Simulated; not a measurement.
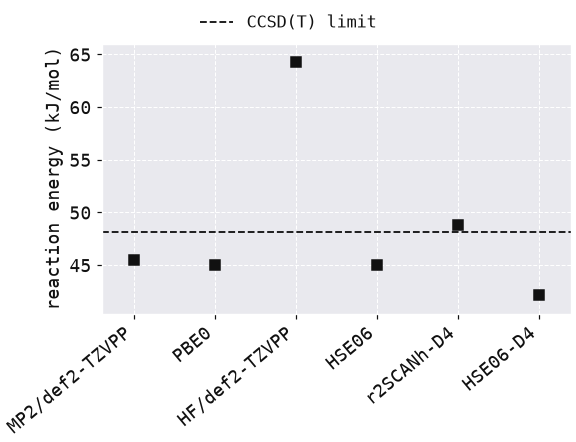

Electronic reaction energy of SiSbH₃ClF ([F][Sb]([SiH3])[Cl]) + SiH₄ ([SiH4]) → Si₂SbH₆F ([F][Sb]([SiH3])[SiH3]) + HCl (Cl) (SMILES in brackets) at several levels (functionals in def2-TZVPP unless a basis is named), isolated molecules at PBE0-D4 triple-zeta geometries, minima by their frequencies, no zero-point or thermal terms. The line is frozen-core CCSD(T) at the basis limit (MP2 extrapolated from triple and quadruple zeta, plus CCSD(T) less MP2 in a smaller set). No dispersion term is added to PBE0 and HSE06. The distance of MP2/def2-TZVPP to the limit includes basis error. Core potentials past Kr. The limit lies 4.8 kJ/mol from CCSD(T)/def2-TZVPP, so the line itself is uncertain by a part of that.

### Which level comes closest to the line (CCSD(T) limit), and which misses most?

Closest r2SCANh-D4 (48.8 kJ/mol), against 48.1 kJ/mol; farthest HF/def2-TZVPP (64.3 kJ/mol).

### What do zero-point energy and temperature add?

Zero-point change −2.0 kJ/mol; at 298.15 K and 1 bar the CCSD(T) limit plus thermal terms gives an enthalpy of reaction of 48.5 and a free energy of 43.7 kJ/mol (harmonic PBE0-D4 modes, ideal gas).

Known limits of this run: outer-core shells are correlated without core-valence functions, which makes the correlated values less sure; spin-orbit coupling is left out, and with Sb it can shift these values.
